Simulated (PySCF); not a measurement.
## Run report: AlSiN₆H₁₀ (charge −1), geometry relaxation (part 1 of 2)

System: AlSiN₆H₁₀, charge −1.
Method: PBE0-D3(BJ)/def2-SVP geometry optimisation, gas phase (PySCF 2.14.0).

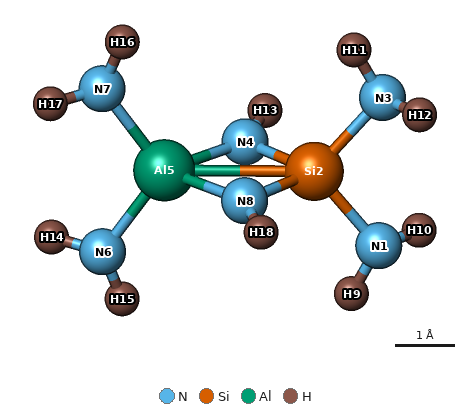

The structure as given in the input (ball-and-stick view, seen at a tilt; atoms are numbered from 1 in the order of the input). Sticks mark near contacts. Bond lengths as drawn: Al–N 1.84 to 1.89 Å, Al–Si 2.58 Å, H–N 1.00 to 1.03 Å and N–Si 1.74 to 1.77 Å.

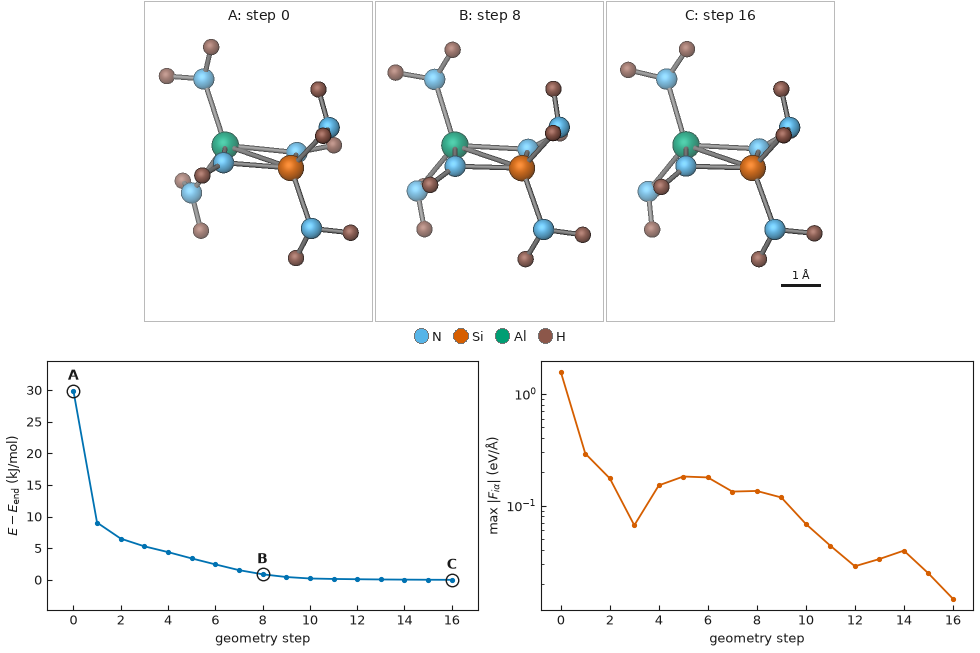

Frames of the relaxation (ball-and-stick view, seen at a tilt) above the curves, on which the letters mark them (steps are counted from 0).

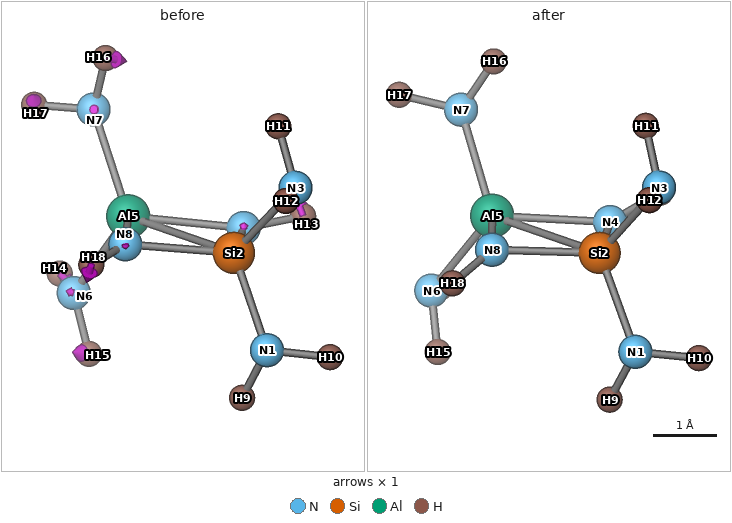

Before (left) and after (right) the relaxation, at one scale (ball-and-stick view, seen at a tilt). The pink arrows give the displacements, at true length. The largest move after the best rigid fit is that of H16, 0.45 Å. Largest moves by element: H 0.45 Å, N 0.14 Å, Al 0.03 Å, Si 0.01 Å. Among the contacts that change: N4–Al5 1.857 → 1.897 Å, N1–Si2 1.737 → 1.773 Å, Si2–Al5 2.578 → 2.609 Å, Si2–N4 1.738 → 1.716 Å. Among the angles that change: Al5–N4–H13 149.9° → 135.1°, Al5–N8–H18 148.1° → 134.7°, Si2–N4–H13 116.6° → 126.2°. After 16 geometry steps the energy has fallen by 29.9 kJ/mol. The largest force component goes from 1.6 to 0.015 eV/Å. (Atoms are counted from 1 in the order of the input.)

The input and output of the run follow.

Input file
```
{"job": {"xc": "PBE0", "basis": "def2-SVP", "d3": "d3bj", "grid": 2, "kind": "geom", "shake": 0.01}, "charge": -1, "multiplicity": 1}
N     -2.340537     1.076628    -0.842973
Si    -1.246063     0.060706     0.044368
N     -2.429625    -0.843669     1.008012
N     -0.128544    -0.963459    -0.806106
Al     1.325460    -0.083471    -0.058645
N      2.394599     0.883240    -1.195812
N      2.385755    -1.143819     1.018456
N      0.019409     0.970209     0.809269
H     -1.866957     1.645104    -1.523029
H     -3.074779     0.565556    -1.315203
H     -1.941923    -1.428345     1.696309
H     -3.023363    -0.230285     1.536504
H     -0.524038    -1.787348    -1.272288
H      3.243184     0.437402    -1.476229
H      2.055378     1.407688    -1.979405
H      2.043537    -1.618739     1.846182
H      3.298851    -0.772686     1.232850
H     -0.209117     1.830933     1.303655
```

The first line tells a small driver script what to run in PySCF; the rest is the geometry in Å.

Run as:
```bash
OMP_NUM_THREADS=1 python <driver script> task.json out
```

What the program printed
```
step   0  E = -865.69892639  max force = 0.030584
step   1  E = -865.70686468  max force = 0.005685
step   2  E = -865.70782998  max force = 0.003410
step   3  E = -865.70829429  max force = 0.001297
step   4  E = -865.70864195  max force = 0.002951
step   5  E = -865.70902190  max force = 0.003544
step   6  E = -865.70938091  max force = 0.003477
step   7  E = -865.70972726  max force = 0.002598
step   8  E = -865.70997818  max force = 0.002631
step   9  E = -865.71014194  max force = 0.002300
step  10  E = -865.71023090  max force = 0.001334
step  11  E = -865.71025891  max force = 0.000852
step  12  E = -865.71027561  max force = 0.000559
step  13  E = -865.71028976  max force = 0.000648
step  14  E = -865.71030002  max force = 0.000769
step  15  E = -865.71030696  max force = 0.000483
step  16  E = -865.71031184  max force = 0.000285
optimisation converged
```

Trajectory as extended XYZ (Å, eV, eV/Å), 17 frames, from step=0 to step=16
```
18
Properties=species:S:1:pos:R:3:forces:R:3 step=0 energy=-23556.86766
N    -2.3405    1.0766   -0.8430   -0.6611   0.3048   0.0587
Si   -1.2461    0.0607    0.0444    1.1014  -0.2042   0.3470
N    -2.4296   -0.8437    1.0080    0.5733  -0.7087   0.0085
N    -0.1285   -0.9635   -0.8061   -1.5727  -0.3392   0.0030
Al    1.3255   -0.0835   -0.0587    0.1047   0.1545   0.2880
N     2.3946    0.8832   -1.1958    0.1129   0.0444   0.7978
N     2.3858   -1.1438    1.0185    0.1521  -0.0952  -0.4262
N     0.0194    0.9702    0.8093   -1.0680  -0.1555  -0.1609
H    -1.8670    1.6451   -1.5230    0.2593   0.3258  -0.3422
H    -3.0748    0.5656   -1.3152   -0.2146  -0.1143  -0.1331
H    -1.9419   -1.4284    1.6963   -0.1584   0.1169  -0.2895
H    -3.0234   -0.2303    1.5365   -0.4532   0.4556   0.3143
H    -0.5240   -1.7873   -1.2723    0.7148   0.4110   0.2889
H     3.2432    0.4374   -1.4762    0.7770  -0.3597  -0.3689
H     2.0554    1.4077   -1.9794   -0.3607   0.2501  -0.3828
H     2.0435   -1.6187    1.8462   -0.1340   0.0653  -0.0153
H     3.2988   -0.7727    1.2329    0.3771   0.1149   0.2361
H    -0.2091    1.8309    1.3037    0.4500  -0.2665  -0.2232
18
Properties=species:S:1:pos:R:3:forces:R:3 step=1 energy=-23557.08368
N    -2.4419    1.0978   -0.8385   -0.0367   0.0902  -0.0359
Si   -1.3067    0.0672    0.0440    0.2924  -0.1071   0.0155
N    -2.4895   -0.8531    1.0012    0.0117   0.1217   0.0353
N    -0.1868   -0.9526   -0.7583   -0.1342  -0.1297  -0.1108
Al    1.3361   -0.0768   -0.0487    0.0319   0.0081   0.0245
N     2.5118    0.8616   -1.1323   -0.1018   0.1641   0.0059
N     2.4822   -1.1267    0.9618   -0.1052  -0.1379  -0.0233
N    -0.0329    0.9545    0.7686   -0.1072   0.2057   0.1449
H    -1.9694    1.6793   -1.5270   -0.0179  -0.0099   0.0215
H    -3.1764    0.5779   -1.3142    0.0202   0.0011  -0.0072
H    -2.0156   -1.4533    1.6714    0.0235  -0.0772   0.0013
H    -3.1026   -0.2386    1.5366    0.0004  -0.0292  -0.0366
H    -0.4325   -1.8179   -1.2106    0.1168  -0.1840  -0.0750
H     3.3659    0.4200   -1.4656   -0.1139  -0.0680  -0.0084
H     2.1043    1.3672   -1.9143    0.0518   0.0377  -0.0590
H     2.0817   -1.5799    1.7784    0.0494  -0.0463   0.0680
H     3.3923   -0.7589    1.2307   -0.1043   0.0655   0.0259
H    -0.1401    1.8380    1.2431    0.1232   0.0953   0.0135
18
Properties=species:S:1:pos:R:3:forces:R:3 step=2 energy=-23557.10994
N    -2.4244    1.1021   -0.8399   -0.0236   0.0361   0.0079
Si   -1.2909    0.0658    0.0433    0.1753  -0.1022  -0.0252
N    -2.4742   -0.8527    0.9996    0.0319   0.0558   0.0475
N    -0.1812   -0.9704   -0.7639   -0.1406   0.0606   0.0426
Al    1.3298   -0.0775   -0.0449    0.0453   0.0024   0.0007
N     2.4861    0.8754   -1.1366   -0.0607   0.1461   0.0283
N     2.4640   -1.1358    0.9709   -0.0856  -0.1314  -0.0281
N    -0.0269    0.9668    0.7756   -0.1134  -0.0253  -0.0123
H    -1.9506    1.6854   -1.5249    0.0014   0.0067   0.0061
H    -3.1564    0.5833   -1.3199    0.0090  -0.0085  -0.0187
H    -2.0040   -1.4633    1.6651   -0.0136  -0.0221  -0.0374
H    -3.0905   -0.2422    1.5341   -0.0031  -0.0165  -0.0066
H    -0.4088   -1.8444   -1.2176    0.0941   0.0264   0.0588
H     3.3238    0.4165   -1.4837   -0.0228  -0.0847  -0.0443
H     2.0777    1.3837   -1.9176    0.0225   0.0040   0.0063
H     2.0661   -1.5951    1.7869    0.0225  -0.0079  -0.0065
H     3.3598   -0.7478    1.2536   -0.0097   0.0799   0.0486
H    -0.1196    1.8560    1.2463    0.0711  -0.0194  -0.0676
18
Properties=species:S:1:pos:R:3:forces:R:3 step=3 energy=-23557.12258
N    -2.4110    1.1058   -0.8419   -0.0232  -0.0196   0.0290
Si   -1.2800    0.0639    0.0425    0.0081  -0.0342  -0.0133
N    -2.4623   -0.8540    0.9982    0.0118   0.0342   0.0197
N    -0.1747   -0.9759   -0.7588   -0.0647   0.0605   0.0195
Al    1.3293   -0.0771   -0.0413    0.0076   0.0210  -0.0046
N     2.4687    0.8910   -1.1376    0.0561   0.0620   0.0493
N     2.4510   -1.1460    0.9770    0.0292  -0.0664  -0.0441
N    -0.0226    0.9709    0.7734   -0.0496  -0.0667  -0.0070
H    -1.9336    1.6937   -1.5204    0.0133   0.0106   0.0034
H    -3.1366    0.5868   -1.3316    0.0043  -0.0044  -0.0203
H    -1.9971   -1.4785    1.6540   -0.0150  -0.0038  -0.0349
H    -3.0814   -0.2500    1.5359   -0.0021  -0.0096   0.0094
H    -0.3817   -1.8562   -1.2078    0.0317   0.0060   0.0540
H     3.2807    0.4041   -1.5087    0.0022  -0.0594  -0.0545
H     2.0556    1.4039   -1.9130   -0.0192   0.0010   0.0297
H     2.0504   -1.6135    1.7871   -0.0201  -0.0006  -0.0312
H     3.3258   -0.7284    1.2847    0.0096   0.0560   0.0498
H    -0.1005    1.8652    1.2345    0.0201   0.0137  -0.0539
18
Properties=species:S:1:pos:R:3:forces:R:3 step=4 energy=-23557.13204
N    -2.4037    1.1053   -0.8421   -0.0086  -0.0419   0.0138
Si   -1.2716    0.0621    0.0418   -0.1234   0.0278   0.0063
N    -2.4547   -0.8542    0.9953   -0.0013   0.0110  -0.0023
N    -0.1672   -0.9789   -0.7516    0.0160   0.0174  -0.0332
Al    1.3329   -0.0739   -0.0385   -0.0477   0.0318  -0.0050
N     2.4655    0.9070   -1.1319    0.1518  -0.0432   0.0445
N     2.4458   -1.1549    0.9774    0.1362   0.0216  -0.0408
N    -0.0190    0.9763    0.7681    0.0197  -0.0535   0.0286
H    -1.9221    1.7005   -1.5112    0.0116   0.0139   0.0019
H    -3.1193    0.5845   -1.3451    0.0070   0.0022  -0.0116
H    -1.9963   -1.4965    1.6374   -0.0072  -0.0064  -0.0111
H    -3.0755   -0.2585    1.5393    0.0049  -0.0029   0.0129
H    -0.3539   -1.8679   -1.1904   -0.0210  -0.0130   0.0461
H     3.2391    0.3838   -1.5386   -0.0086  -0.0128  -0.0421
H     2.0419    1.4291   -1.8950   -0.0495   0.0193   0.0292
H     2.0330   -1.6354    1.7732   -0.0514  -0.0140  -0.0304
H     3.2892   -0.7012    1.3247   -0.0058   0.0132   0.0373
H    -0.0842    1.8787    1.2136   -0.0227   0.0296  -0.0443
18
Properties=species:S:1:pos:R:3:forces:R:3 step=5 energy=-23557.14238
N    -2.3973    1.1019   -0.8458    0.0110  -0.0551  -0.0047
Si   -1.2650    0.0602    0.0411   -0.1822   0.0725   0.0210
N    -2.4458   -0.8562    0.9941   -0.0112  -0.0090  -0.0260
N    -0.1583   -0.9827   -0.7413    0.0999  -0.0137  -0.0848
Al    1.3395   -0.0672   -0.0355   -0.1005   0.0253  -0.0017
N     2.4754    0.9254   -1.1186    0.1668  -0.1433  -0.0011
N     2.4474   -1.1628    0.9730    0.1750   0.1152  -0.0004
N    -0.0166    0.9857    0.7585    0.0894  -0.0323   0.0678
H    -1.9094    1.7085   -1.5006    0.0048   0.0077   0.0089
H    -3.0970    0.5784   -1.3684    0.0033   0.0073  -0.0020
H    -1.9951   -1.5221    1.6164    0.0038  -0.0001   0.0054
H    -3.0663   -0.2716    1.5494    0.0065   0.0052   0.0152
H    -0.3249   -1.8849   -1.1595   -0.0662  -0.0338   0.0359
H     3.1866    0.3583   -1.5813   -0.0092   0.0370  -0.0158
H     2.0321    1.4678   -1.8563   -0.0580   0.0447   0.0322
H     2.0084   -1.6677    1.7396   -0.0624  -0.0342  -0.0321
H     3.2384   -0.6667    1.3844   -0.0118  -0.0339   0.0156
H    -0.0722    1.9014    1.1770   -0.0588   0.0404  -0.0333
18
Properties=species:S:1:pos:R:3:forces:R:3 step=6 energy=-23557.15215
N    -2.3941    1.0931   -0.8536    0.0241  -0.0424  -0.0222
Si   -1.2616    0.0585    0.0400   -0.1397   0.0768   0.0186
N    -2.4385   -0.8575    0.9948   -0.0211  -0.0242  -0.0330
N    -0.1495   -0.9876   -0.7311    0.1352  -0.0132  -0.1015
Al    1.3469   -0.0592   -0.0328   -0.0922   0.0003   0.0011
N     2.4949    0.9392   -1.1025    0.0778  -0.1788  -0.0581
N     2.4560   -1.1657    0.9674    0.1101   0.1622   0.0512
N    -0.0159    0.9970    0.7475    0.1156  -0.0147   0.0850
H    -1.9004    1.7110   -1.4937   -0.0038   0.0030   0.0088
H    -3.0774    0.5666   -1.3947    0.0002   0.0094   0.0082
H    -1.9928   -1.5423    1.5990    0.0139   0.0028   0.0205
H    -3.0562   -0.2819    1.5617    0.0078   0.0084   0.0101
H    -0.3067   -1.9045   -1.1200   -0.0781  -0.0409   0.0288
H     3.1416    0.3454   -1.6250   -0.0029   0.0671   0.0115
H     2.0301    1.5148   -1.8023   -0.0298   0.0550   0.0359
H     1.9852   -1.7053    1.6913   -0.0391  -0.0446  -0.0334
H     3.1904   -0.6438    1.4485   -0.0103  -0.0627  -0.0062
H    -0.0718    1.9278    1.1320   -0.0676   0.0365  -0.0254
```

Timing: the PBE0-D3(BJ)/def2-SVP geometry optimisation behind this (18 atoms in its input) needed 5.5 min (wall time) on one thread of Arm Neoverse V1, with a peak memory of 0.83 GiB. The host was shared, so the time is rough.
